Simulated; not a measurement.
Input of the run:

```
crystal:
  lattice:
    - [0.035803, 3.607471, 0.014542]
    - [3.641727, 0.035803, 0.00787]
    - [1.828258, 1.802224, -4.798306]
  atoms:
    - { symbol: Gd, position: [0.985732, 0.98315, 0.027879], spin: 7, spin_axis: [0.33596, 0.33118, -0.88173] }
    - { symbol: B, position: [0.408927, 0.333728, 0.238336] }
    - { symbol: B, position: [0.644604, 0.628023, 0.768459] }
    - { symbol: Co, position: [0.679099, 0.215248, 0.525345], spin: -3, spin_axis: [0.33596, 0.33118, -0.88173] }
    - { symbol: Co, position: [0.252242, 0.778228, 0.469896], spin: 3, spin_axis: [0.33596, 0.33118, -0.88173] }
kpoints:
  mp_grid: { grid: [5, 5, 4], shift: [0.5, 0.0, 0.5] }
magnetization:
  noncollinear: true
  spin_orbit: true
scf:
  occupations: { method: fermi_dirac, width: 0.0229 }
  lower_state_search: "off"
  max_iter: 200
hamiltonian:
  pseudopotentials: { kind: paw_fr }
  xc: pbe
  hubbard:
    projectors: all-electron-ortho-atomic
    sites:
      - { species: Co, l: d, u_eff: 2.89 }
      - { species: Gd, l: f, u_eff: 7.08 }
basis:
  ecutwfc: 420
  fft_grid_basis: typed
output:
  forces: true
  stress: true
  eigenvalues: true
  bader: true
  populations: true
  elf: true
  write_potential: true
  volumetric_format: npy
  dos:
    e_range: [-12, 8]
    de: 0.05
    projected: { site_lists: { B: [B], Co: [Co], Gd: [Gd] } }
    method: { smearing: { sigma: 0.1, scheme: gaussian } }
checkpoint:
  read: saved_state
```

What will the density of states look like?

It is a metal. The density of states at the Fermi level is about 2.8 per eV and cell (mean within 0.25 eV), or 0.56 per atom. By projected weight, the states within 0.3 eV of the Fermi level are Co 3d (45 %), B 2p (30 %) and Gd 5d (20 %). Over the range shown, the centre of the Co 3d weight lies 2.2 eV below the Fermi level, and about 80 % of the shell is filled. The tallest peak in the window is at −7.7 eV; by projected weight it is Gd 4f (80 %).

The run is magnetic, with a net spin moment of 5.6 μB a cell, so time reversal doesn't pair the spinor levels. The atoms aren't at rest in this cell (largest force 2.3 eV/Å), so the relaxed material can differ. Some starting moments didn't survive the run.

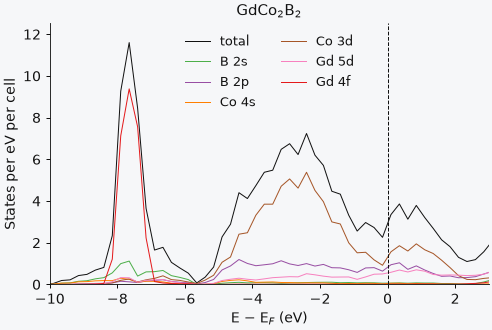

Density of states. Energies are counted from the Fermi level. The partial curves are projected on Löwdin-orthogonalised atomic shells.

(Drawn from a calculation with the program.)

The run behind this (5 atoms in its input) took 5.8 min on 2 threads (processor not recorded). The program was a development build.
